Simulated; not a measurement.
# Structure: 1T-ZrSe₂ bilayer

1T-ZrSe₂ bilayer; a = 3.745 Å in the plane. This is the relaxed structure, by PBE with D3(BJ) dispersion.

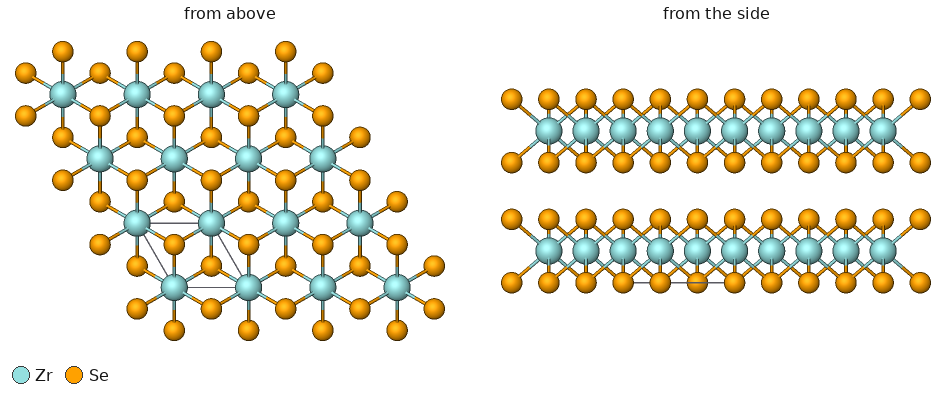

Two layers lie on one another. The gap between them, from the highest nuclei of one to the lowest of the next, measures 2.86 Å, and no bonds cross it. The closest atoms on its two sides are 3.59 Å apart. Around each Zr lie six Se, at the corners of an octahedron, 2.69 Å away. Seen from above, the upper and lower neighbours of Zr show at different places, turned by about 60°, which tells the octahedron from a prism.

Measured cost: 84 s on 4 threads of Arm Neoverse V1, shared host (cell relaxation, PBE-D3(BJ), ZrSe2, 6 atoms, k-mesh 12×12×1, cutoff 420 eV).
